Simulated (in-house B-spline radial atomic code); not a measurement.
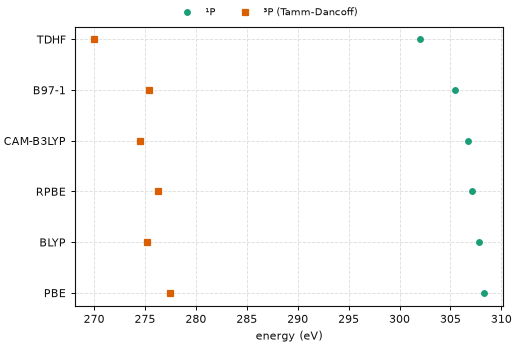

The closed-shell system Rn⁵⁶⁺, [Ar] 3d10 4s2. All runs are linear response, scalar-relativistic (spin-free X2C), without spin-orbit coupling, computed with an in-house B-spline radial code. The plot shows the lowest ¹P (full response) and ³P (Tamm-Dancoff) excitations, 4s→4p, by B97-1, BLYP, CAM-B3LYP, PBE, RPBE and TDHF.

Question: How far do the methods spread?

Answer: The ¹P energy runs from 302.0 eV (TDHF) to 308.3 eV (PBE), the ³P energy from 270.0 eV (TDHF) to 277.5 eV (PBE). The gap between the two (full singlet less Tamm-Dancoff triplet) is smallest for B97-1 (30.1 eV) and largest for BLYP (32.6 eV).

Time and hardware: 6 timed runs behind this took 0.5 to 0.8 s of wall time each (median 0.55 s), on one thread of Intel Xeon 6975P-C (Granite Rapids). The hosts were shared, so the times are rough.
